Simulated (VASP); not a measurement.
# LaFeAsO with optB86b-vdW + U: from relaxation to properties, part 4 of 11

How well does optB86b-vdW + U reproduce what experiment finds for LaFeAsO? The cell is relaxed first, and properties follow on it. The start is a cell from a database of measured crystal structures.

VASP 6.6.1; optB86b-vdW, DFT+U (Fe d 5 eV), spin-polarised from a ferromagnetic start; plane waves and PAW (La, Fe, As, O).

Still holding for the runs below: The magnetic state follows from one typed start and may not be the lowest. The k-mesh is coarse for a metal.

So far, moment of the cell, from the last line of the log (μB): step 2 (relaxing cell and atoms (optB86b-vdW + U)) 7.51.

### 4. Single point with fields (optB86b-vdW + U)

A single point on the relaxed cell gives a clean self-consistent state, with density, ELF and potential written out.

Contents of INCAR:

```
SYSTEM = LaFeAsO
PREC = Accurate
ENCUT = 520
EDIFF = 1E-06
NELM = 150
ISMEAR = 0
SIGMA = 0.05
LREAL = .FALSE.
ALGO = Normal
GGA = MK
AGGAC = 0
LUSE_VDW = .TRUE.
PARAM1 = 0.1234
PARAM2 = 1
LASPH = .TRUE.
NBANDS = 46
ISPIN = 2
MAGMOM = 0 0 3 3 0 0 0 0
LDAU = .TRUE.
LDAUTYPE = 2
LDAUL = -1 2 -1 -1
LDAUU = 0 5 0 0
LDAUJ = 0 0 0 0
LDAUPRINT = 1
LMAXMIX = 6
AMIX = 0.2
BMIX = 1E-04
AMIX_MAG = 0.8
BMIX_MAG = 1E-04
LORBIT = 11
LWAVE = .FALSE.
LCHARG = .TRUE.
ISIF = 2
LELF = .TRUE.
LVHAR = .TRUE.
```

Contents of POSCAR:

```
LaFeAsO
1.0
    4.0754417468      0.0000000000      0.0000000000
    0.0000000000      4.0754417468      0.0000000000
    0.0000000000      0.0000000000      9.2213156343
La Fe As O
2 2 2 2
Direct
    0.5000000000      0.0000000000      0.1319873081
    0.0000000000      0.5000000000      0.8680126919
    0.0000000000      0.0000000000      0.5000000000
    0.5000000000      0.5000000000      0.5000000000
    0.5000000000      0.0000000000      0.6750568421
    0.0000000000      0.5000000000      0.3249431579
    0.0000000000      0.0000000000      0.0000000000
    0.5000000000      0.5000000000      0.0000000000
```

Contents of KPOINTS:

```
Automatic mesh
0
Gamma
6 6 3
0 0 0
```

The projector-augmented-wave data sets are La, Fe, As and O (PBE family, release 64).

Command:

```console
$ mpirun -np 4 vasp_std
```

Log:

```text
[banner, memory and clock lines left out]
running    4 mpi-ranks, on    1 nodes
 distrk:  each k-point on    4 cores,    1 groups
 distr:  one band on    1 cores,    4 groups

 POSCAR found type information on POSCAR LaFeAsO
 POSCAR found :  4 types and       8 ions
 [... a notice as in an earlier step ...]

 [... a notice as in an earlier step ...]

 LDA part: xc-table for (Slater+PW92), standard interpolation
|                                                                             |
|           W    W    AA    RRRRR   N    N  II  N    N   GGGG   !!!           |
|           W    W   A  A   R    R  NN   N  II  NN   N  G    G  !!!           |
|           W    W  A    A  R    R  N N  N  II  N N  N  G       !!!           |
|           W WW W  AAAAAA  RRRRR   N  N N  II  N  N N  G  GGG   !            |
|           WW  WW  A    A  R   R   N   NN  II  N   NN  G    G                |
|           W    W  A    A  R    R  N    N  II  N    N   GGGG   !!!           |
|                                                                             |
|     The number of bands has been changed from the values supplied in        |
|     The orbitals not found in the WAVECAR file will be initialized with     |
|     random numbers, which is usually adequate. For correlated               |
|     calculations, however, you should redo the groundstate calculation.     |
|     I found NBANDS = 46. Now, NBANDS = 48.                                  |
|                                                                             |

 POSCAR, INCAR and KPOINTS ok, starting setup
 FFT: planning ... GRIDC
 FFT: planning ... GRID_SOFT
 FFT: planning ... GRID
 WAVECAR not read
 entering main loop
       N       E                     dE             d eps       ncg     rms          rms(c)
DAV:   1     0.650856997391E+03    0.65086E+03   -0.21788E+04  3936   0.172E+03
DAV:   2     0.128246043039E+03   -0.52261E+03   -0.46421E+03  4280   0.342E+02
DAV:   3    -0.255520810575E+02   -0.15380E+03   -0.14223E+03  5096   0.183E+02
DAV:   4    -0.468099533766E+02   -0.21258E+02   -0.20365E+02  6712   0.683E+01
DAV:   5    -0.483693351084E+02   -0.15594E+01   -0.15288E+01  6688   0.202E+01    0.291E+01
DAV:   6    -0.529395448001E+02   -0.45702E+01   -0.19526E+02  6688   0.865E+01    0.520E+01
DAV:   7    -0.378968035788E+02    0.15043E+02   -0.90522E+01  6496   0.751E+01    0.143E+01
DAV:   8    -0.392195688992E+02   -0.13228E+01   -0.16747E+01  6560   0.195E+01    0.115E+01
DAV:   9    -0.381636073083E+02    0.10560E+01   -0.12466E+01  6848   0.288E+01    0.713E+00
DAV:  10    -0.385555938186E+02   -0.39199E+00   -0.34971E+00  6552   0.910E+00    0.789E+00
DAV:  11    -0.384299025780E+02    0.12569E+00   -0.20013E+00  6688   0.885E+00    0.436E+00
DAV:  12    -0.387262299840E+02   -0.29633E+00   -0.10497E+00  6672   0.547E+00    0.294E+00
DAV:  13    -0.388770062460E+02   -0.15078E+00   -0.42492E-01  6480   0.374E+00    0.217E+00
DAV:  14    -0.389894313321E+02   -0.11243E+00   -0.24682E-01  5848   0.338E+00    0.161E+00
DAV:  15    -0.390286497334E+02   -0.39218E-01   -0.13858E-01  6376   0.303E+00    0.116E+00
DAV:  16    -0.391002204452E+02   -0.71571E-01   -0.14788E-01  6040   0.215E+00    0.618E-01
DAV:  17    -0.390986197955E+02    0.16006E-02   -0.43856E-02  6504   0.127E+00    0.284E-01
DAV:  18    -0.390995616680E+02   -0.94187E-03   -0.11334E-02  6264   0.489E-01    0.225E-01
DAV:  19    -0.390993357513E+02    0.22592E-03   -0.65031E-03  6936   0.503E-01    0.133E-01
DAV:  20    -0.390992710894E+02    0.64662E-04   -0.16682E-03  6440   0.335E-01    0.799E-02
DAV:  21    -0.390992798067E+02   -0.87173E-05   -0.44279E-04  6432   0.130E-01    0.518E-02
DAV:  22    -0.390993172763E+02   -0.37470E-04   -0.16326E-04  6520   0.712E-02    0.227E-02
DAV:  23    -0.390993243580E+02   -0.70817E-05   -0.14055E-04  6928   0.671E-02    0.234E-02
DAV:  24    -0.390993180653E+02    0.62927E-05   -0.33318E-05  6848   0.376E-02    0.117E-02
DAV:  25    -0.390993158898E+02    0.21755E-05   -0.14420E-05  6544   0.165E-02    0.430E-03
DAV:  26    -0.390993153907E+02    0.49907E-06   -0.86684E-07  2976   0.102E-02
   1 F= -.39099315E+02 E0= -.39097632E+02  d E =-.336728E-02  mag=     7.5083
```

It took 2.5 min on 4 MPI ranks of AMD EPYC 9R45, shared host; peak memory 1.4 GiB; 9.7 min of CPU time.

OUTCAR, selected parts (step 4):

```text
  LATTYP: Found a simple tetragonal cell.
 ALAT       =     4.0754417468
 C/A-ratio  =     2.2626542611

 Found     20 irreducible k-points:

   k-points           NKPTS =     20   k-points in BZ     NKDIM =     20   number of bands    NBANDS=     48

   ENCUT  =  520.0 eV  38.22 Ry    6.18 a.u.   7.58  7.58 17.15*2*pi/ulx,y,z

   NELECT =      60.0000    total number of electrons

atom =   3  type =  2  l = 2

 onsite density matrix

spin component  1

  0.9537  0.0000  0.0000 -0.0000 -0.0000
  0.0000  0.9585 -0.0000  0.0000  0.0000
  0.0000 -0.0000  0.9622 -0.0000  0.0000
 -0.0000  0.0000 -0.0000  0.9585  0.0000
 -0.0000  0.0000  0.0000  0.0000  0.9578

spin component  2

  0.9042 -0.0000  0.0000  0.0000  0.0000
 -0.0000  0.1293  0.0000  0.0000  0.0000
  0.0000  0.0000  0.0605 -0.0000  0.0000
  0.0000  0.0000 -0.0000  0.1293 -0.0000
  0.0000  0.0000  0.0000 -0.0000  0.0588

 occupancies and eigenvectors

  o =  0.0588  v =  0.0000  0.0000  0.0000  0.0000  0.0000  0.0000 -0.0000 -0.0000  0.0000  1.0000      0.0000  0.0000  0.0000  0.0000  0.0000  0.0000  0.0000  0.0000  0.0000  0.0000
  o =  0.0605  v =  0.0000  0.0000  0.0000  0.0000  0.0000  0.0000  0.0000  1.0000  0.0000  0.0000      0.0000  0.0000  0.0000  0.0000  0.0000  0.0000  0.0000  0.0000  0.0000  0.0000
  o =  0.1293  v =  0.0000  0.0000  0.0000  0.0000  0.0000  0.0000  0.9333 -0.0000  0.3590  0.0000      0.0000  0.0000  0.0000  0.0000  0.0000  0.0000  0.0000  0.0000  0.0000  0.0000
  o =  0.1293  v =  0.0000  0.0000  0.0000  0.0000  0.0000  0.0000  0.3590 -0.0000 -0.9333  0.0000      0.0000  0.0000  0.0000  0.0000  0.0000  0.0000  0.0000  0.0000  0.0000  0.0000
  o =  0.9042  v =  0.0000  0.0000  0.0000  0.0000  0.0000  1.0000  0.0000  0.0000  0.0000  0.0000      0.0000  0.0000  0.0000  0.0000  0.0000  0.0000  0.0000  0.0000  0.0000  0.0000
  o =  0.9537  v =  1.0000  0.0000  0.0000  0.0000  0.0000  0.0000  0.0000  0.0000  0.0000  0.0000      0.0000  0.0000  0.0000  0.0000  0.0000  0.0000  0.0000  0.0000  0.0000  0.0000
  o =  0.9578  v =  0.0000  0.0000  0.0000  0.0000  1.0000  0.0000  0.0000  0.0000  0.0000  0.0000      0.0000  0.0000  0.0000  0.0000  0.0000  0.0000  0.0000  0.0000  0.0000  0.0000
  o =  0.9585  v =  0.0000 -0.1428  0.0000 -0.9898  0.0000  0.0000  0.0000  0.0000  0.0000  0.0000      0.0000  0.0000  0.0000  0.0000  0.0000  0.0000  0.0000  0.0000  0.0000  0.0000
  o =  0.9585  v =  0.0000  0.9898  0.0000 -0.1428 -0.0000  0.0000  0.0000  0.0000  0.0000  0.0000      0.0000  0.0000  0.0000  0.0000  0.0000  0.0000  0.0000  0.0000  0.0000  0.0000
  o =  0.9622  v =  0.0000  0.0000 -1.0000 -0.0000  0.0000  0.0000  0.0000  0.0000  0.0000  0.0000      0.0000  0.0000  0.0000  0.0000  0.0000  0.0000  0.0000  0.0000  0.0000  0.0000

atom =   4  type =  2  l = 2

 onsite density matrix

spin component  1

  0.9537  0.0000 -0.0000 -0.0000 -0.0000
  0.0000  0.9585 -0.0000 -0.0000  0.0000
 -0.0000 -0.0000  0.9622 -0.0000  0.0000
 -0.0000 -0.0000 -0.0000  0.9585 -0.0000
 -0.0000  0.0000  0.0000 -0.0000  0.9578

spin component  2

  0.9042 -0.0000 -0.0000  0.0000  0.0000
 -0.0000  0.1293  0.0000 -0.0000  0.0000
 -0.0000  0.0000  0.0605 -0.0000 -0.0000
  0.0000 -0.0000 -0.0000  0.1293  0.0000
  0.0000  0.0000 -0.0000  0.0000  0.0588

 occupancies and eigenvectors

  o =  0.0588  v =  0.0000  0.0000  0.0000  0.0000  0.0000  0.0000 -0.0000  0.0000  0.0000  1.0000      0.0000  0.0000  0.0000  0.0000  0.0000  0.0000  0.0000  0.0000  0.0000  0.0000
  o =  0.0605  v =  0.0000  0.0000  0.0000  0.0000  0.0000  0.0000  0.0000 -1.0000  0.0000  0.0000      0.0000  0.0000  0.0000  0.0000  0.0000  0.0000  0.0000  0.0000  0.0000  0.0000
  o =  0.1293  v =  0.0000  0.0000  0.0000  0.0000  0.0000  0.0000  0.0184 -0.0000 -0.9998  0.0000      0.0000  0.0000  0.0000  0.0000  0.0000  0.0000  0.0000  0.0000  0.0000  0.0000
  o =  0.1293  v =  0.0000  0.0000  0.0000  0.0000  0.0000  0.0000 -0.9998 -0.0000 -0.0184 -0.0000      0.0000  0.0000  0.0000  0.0000  0.0000  0.0000  0.0000  0.0000  0.0000  0.0000
  o =  0.9042  v =  0.0000  0.0000  0.0000  0.0000  0.0000  1.0000  0.0000  0.0000  0.0000  0.0000      0.0000  0.0000  0.0000  0.0000  0.0000  0.0000  0.0000  0.0000  0.0000  0.0000
  o =  0.9537  v =  1.0000  0.0000  0.0000  0.0000  0.0000  0.0000  0.0000  0.0000  0.0000  0.0000      0.0000  0.0000  0.0000  0.0000  0.0000  0.0000  0.0000  0.0000  0.0000  0.0000
  o =  0.9578  v =  0.0000 -0.0000 -0.0000 -0.0000  1.0000  0.0000  0.0000  0.0000  0.0000  0.0000      0.0000  0.0000  0.0000  0.0000  0.0000  0.0000  0.0000  0.0000  0.0000  0.0000
  o =  0.9585  v =  0.0000 -0.9959  0.0000  0.0903 -0.0000  0.0000  0.0000  0.0000  0.0000  0.0000      0.0000  0.0000  0.0000  0.0000  0.0000  0.0000  0.0000  0.0000  0.0000  0.0000
  o =  0.9585  v =  0.0000 -0.0903 -0.0000 -0.9959 -0.0000  0.0000  0.0000  0.0000  0.0000  0.0000      0.0000  0.0000  0.0000  0.0000  0.0000  0.0000  0.0000  0.0000  0.0000  0.0000
  o =  0.9622  v =  0.0000 -0.0000 -1.0000  0.0000 -0.0000  0.0000  0.0000  0.0000  0.0000  0.0000      0.0000  0.0000  0.0000  0.0000  0.0000  0.0000  0.0000  0.0000  0.0000  0.0000

 E-fermi :   6.2155

 spin component 1
 k-point     1 :       0.0000    0.0000    0.0000
  band No.  band energies     occupation
    ...
     28       3.3393      1.00000
     29       3.3393      1.00000
     30       4.7857      1.00000
     31       4.7857      1.00000
     32       5.9958      1.00000
     33       6.6073      0.00000
     34       6.6073      0.00000
     35       7.8705      0.00000
     36       8.1642      0.00000
     37       8.4555      0.00000
    ...

 k-point     2 :       0.1667    0.0000    0.0000
  band No.  band energies     occupation
    ...
     29       3.6080      1.00000
     30       3.7153      1.00000
     31       5.0042      1.00000
     32       5.5524      1.00000
     33       5.8482      1.00000
     34       6.5469      0.00000
     35       8.1404      0.00000
     36       8.5945      0.00000
     37       8.8715      0.00000
     38       9.0887      0.00000
    ...

 k-point     3 :       0.3333    0.0000    0.0000
  band No.  band energies     occupation
    ...
     29       2.8445      1.00000
     30       3.4006      1.00000
     31       4.9612      1.00000
     32       5.3710      1.00000
     33       5.4571      1.00000
     34       6.3240      0.00107
     35       8.4048      0.00000
     36       8.6504      0.00000
     37       8.8552      0.00000
     38       8.9678      0.00000
    ...

 k-point     4 :       0.5000    0.0000    0.0000
  band No.  band energies     occupation
    ...
     30       3.1651      1.00000
     31       5.0263      1.00000
     32       5.0263      1.00000
     33       5.9307      1.00000
     34       5.9307      1.00000
     35       8.5377      0.00000
     36       8.5377      0.00000
     37       8.7489      0.00000
     38       8.7489      0.00000
     39       9.2328      0.00000
    ...

Total vdW correction in eV:     10.0588781

  Total       -0.0077944     -0.0077944      0.0298647      0.0000000      0.0000000     -0.0000000
  in kB       -0.0815361     -0.0815361      0.3124112      0.0000000      0.0000000     -0.0000000
  external PRESSURE =       0.0497797 kB  Pullay stress =       0.0000000 kB

  energy-cutoff  :      520.00
  volume of cell :      153.16
      direct lattice vectors                 reciprocal lattice vectors
     4.075441747  0.000000000  0.000000000     0.245372174  0.000000000  0.000000000
     0.000000000  4.075441747  0.000000000     0.000000000  0.245372174  0.000000000
     0.000000000  0.000000000  9.221315634     0.000000000  0.000000000  0.108444396

 POSITION                                       TOTAL-FORCE (eV/Angst)
 -----------------------------------------------------------------------------------
      2.03772      0.00000      1.21710        -0.000000      0.000000     -0.002913
      0.00000      2.03772      8.00422        -0.000000      0.000000      0.002913
      0.00000      0.00000      4.61066        -0.000000      0.000000      0.000000
      2.03772      2.03772      4.61066         0.000000     -0.000000      0.000000
      2.03772      0.00000      6.22491        -0.000000      0.000000     -0.000018
      0.00000      2.03772      2.99640        -0.000000     -0.000000      0.000018
      0.00000      0.00000      0.00000        -0.000000      0.000000      0.000000
      2.03772      2.03772      0.00000        -0.000000     -0.000000      0.000000
 -----------------------------------------------------------------------------------
    total drift:                                0.000000      0.000000      0.000000

  FREE ENERGIE OF THE ION-ELECTRON SYSTEM (eV)
  ---------------------------------------------------
  free  energy   TOTEN  =       -39.0993153907 eV

  energy  without entropy=      -39.0959481114  energy(sigma->0) =      -39.09763175

Total vdW correction in eV:     10.0589783

 magnetization (x)
# of ion       s       p       d       f       tot
--------------------------------------------------
    1        0.001  -0.001   0.005   0.009   0.015
    2        0.001  -0.001   0.005   0.009   0.015
    3        0.035   0.045   3.504   0.000   3.584
    4        0.035   0.045   3.504   0.000   3.584
    5        0.006   0.004   0.003   0.000   0.013
    6        0.006   0.004   0.003   0.000   0.013
    7        0.001   0.007   0.000   0.000   0.007
    8        0.001   0.007   0.000   0.000   0.007
--------------------------------------------------
tot          0.083   0.112   7.024   0.019   7.237

[... 6 parts as in an earlier step ...]

[... 9 further parts left out ...]
```

With spin, VASP writes an ELF for each channel.

This step gave:

```yaml
scf_cycles: 26
bands: 48
pressure: 0.004978 GPa
moment_of_the_cell_from_the_last_line_of_the_log: 7.508 μB
```

Valence electrons inside each PAW sphere by angular momentum. Sphere charges, by row:

| atom | s (e) | p (e) | d (e) | f (e) | tot (e) |
| --- | --- | --- | --- | --- | --- |
| La1 | 2.008 | 5.676 | 0.652 | 0.238 | 8.574 |
| La2 | 2.008 | 5.676 | 0.652 | 0.238 | 8.574 |
| Fe3 | 0.372 | 0.381 | 6.054 | 0 | 6.806 |
| Fe4 | 0.372 | 0.381 | 6.054 | 0 | 6.806 |
| As5 | 1.212 | 1.598 | 0.021 | 0 | 2.832 |
| As6 | 1.212 | 1.598 | 0.021 | 0 | 2.832 |
| O7 | 1.565 | 3.462 | 0 | 0 | 5.027 |
| O8 | 1.565 | 3.462 | 0 | 0 | 5.027 |

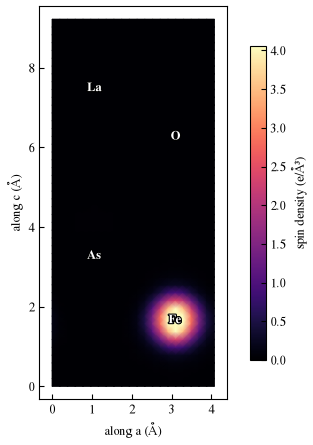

Spin density in the ac plane at fractional y = 0.000, with atoms of La and Fe and As and O within 0.2 Å of it. The map starts off the cell's origin, so that atoms lie inside it.

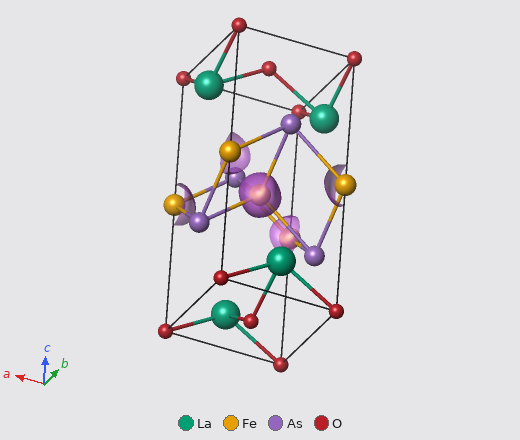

Surface of spin density = 0.75 e/Å³, which holds about 70 % of the integral of its size.

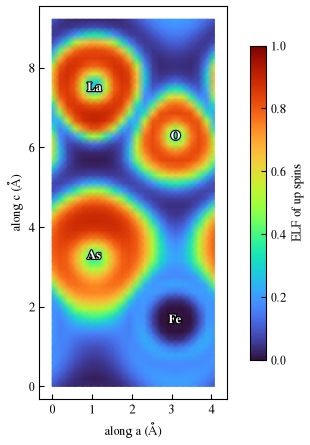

ELF of up spins in the ac plane at fractional y = 0.000, with atoms of La and Fe and As and O within 0.2 Å of it. It is the smooth field of the valence electrons, not physical close to the nuclei. The map starts off the cell's origin, so that atoms lie inside it.

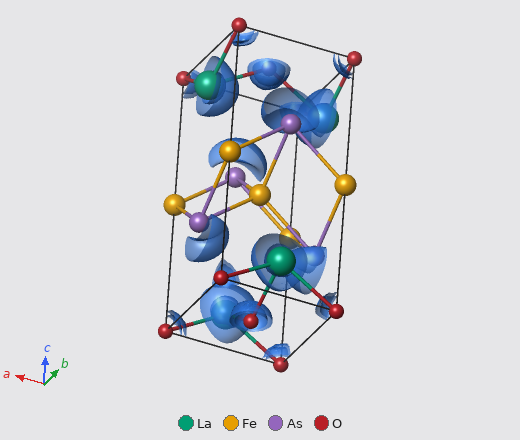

Surface of ELF of up spins = 0.82.

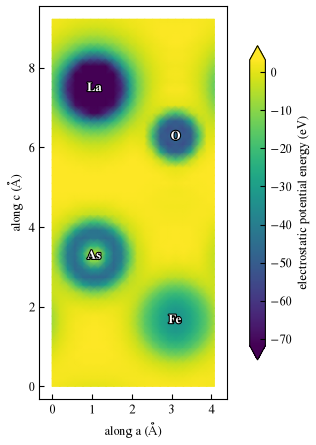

Electrostatic potential energy in the ac plane at fractional y = 0.000, with atoms of La and Fe and As and O within 0.2 Å of it. With pseudopotentials it is smooth inside the atoms' cores, unlike the true potential. The map starts off the cell's origin, so that atoms lie inside it.

In this run the pressure is 0.00 GPa, small enough to go on.

(Continued in part 5 of 11.)

[Lines on the potential files, build, host, timing and source positions are cut from VASP's logs without a mark.]

[Logs are printed without paths, hosts, clocks, repeated set-up lines and the standing remarks that a program may print on its own settings, such as how far it seeks lower states.]

[Hosts, paths, dates, database ids (printed as entryN), source tags and the programs' standing remarks are cut or masked in the printed files.]

[A measured line is paired with the nearest computed mode of its activity, which favours agreement.]

[In band tables of VASP the shares of atoms and orbitals are scaled to a sum of 1 inside the atoms' spheres.]
